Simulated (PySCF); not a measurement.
**C$_{5}$H$_{9}$NOSi: density, localisation and related maps**

```xyz
17

C     3.2086   -0.3018    0.4828
O     1.8163   -0.3218    0.4131
Si    0.8283    0.7865   -0.2242
C    -0.8515    0.0144    0.0974
C    -1.8119   -0.2181   -1.0239
C    -2.0640    0.9078   -0.0604
C    -3.1213    0.7775    0.8740
N    -3.9690    0.6554    1.6350
H     3.5296   -1.1526    1.0842
H     3.5626    0.6222    0.9444
H     3.6449   -0.3805   -0.5154
H     0.9677    2.0900    0.4383
H     1.0570    0.9821   -1.6621
H    -0.9143   -0.6959    0.9136
H    -1.5186    0.0508   -2.0272
H    -2.4659   -1.0769   -0.9736
H    -1.9058    1.9224   -0.4060
```

Geometry: GFN2-xTB.

The calculation used CAM-B3LYP/def2-SVPD, SCF density, gas phase (PySCF 2.14.0).

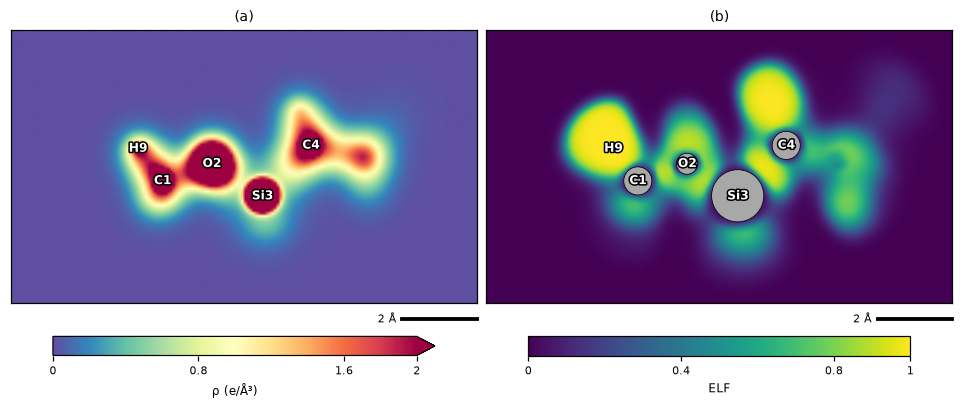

Figure 1. (a) electron density; (b) ELF on the plane of atoms O2, C1 and H9. Grey discs cover the atomic cores in the ELF map.

Question: What do the fields say about this system?

Answer:
- The section cuts through C, O, Si and H sites.
- C–O (1.39 Å): ρ is about 2.1 e/Å³ halfway, with its minimum of 1.7 e/Å³ about 0.5 Å from C; the ELF peaks at about 0.90 between the atoms (a polar covalent bond).
- Si–O (1.62 Å): ρ at the midpoint is about 1.2 e/Å³; the ELF peaks at about 0.85 between the atoms: a short, strongly polar bond.
- C–Si (1.88 Å): the density is about 0.98 e/Å³ at the midpoint; the ELF peaks at about 1 between the atoms: a shared electron pair.
- C–H (1.09 Å): ρ is about 2 e/Å³ halfway; the ELF climbs to about 1 towards the hydrogen, as it does in any bond to H (an ordinary covalent bond to hydrogen).
- The ELF also peaks beside O2, away from the bonds: lone-pair regions.

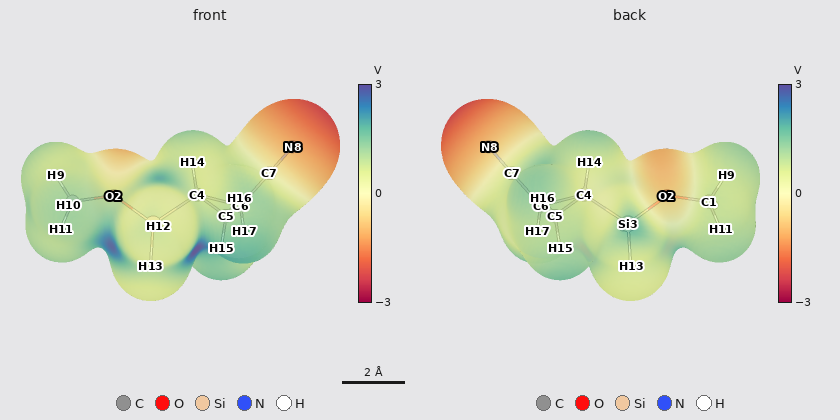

Figure 2. The electrostatic potential painted on the density surface at 0.004 e/bohr³, seen from the front and from behind; the colour scale runs from red (negative) to blue (positive).

Question: Describe the electrostatic potential map.

Answer: The most negative region (about −2.2 V) lies over N8, the most positive (about +2.7 V) over Si3. N8 is a likely acceptor of a hydrogen bond.

Question: How polar is the molecule by this calculation?

Answer: Its dipole moment is 5.15 D.

Run time: the TDDFT CAM-B3LYP/def2-SVPD run behind this (17 atoms in its input) took 2.3 min (wall time) on one thread of Arm Neoverse N1, with a peak memory of 1.1 GiB. The host was shared with other jobs.
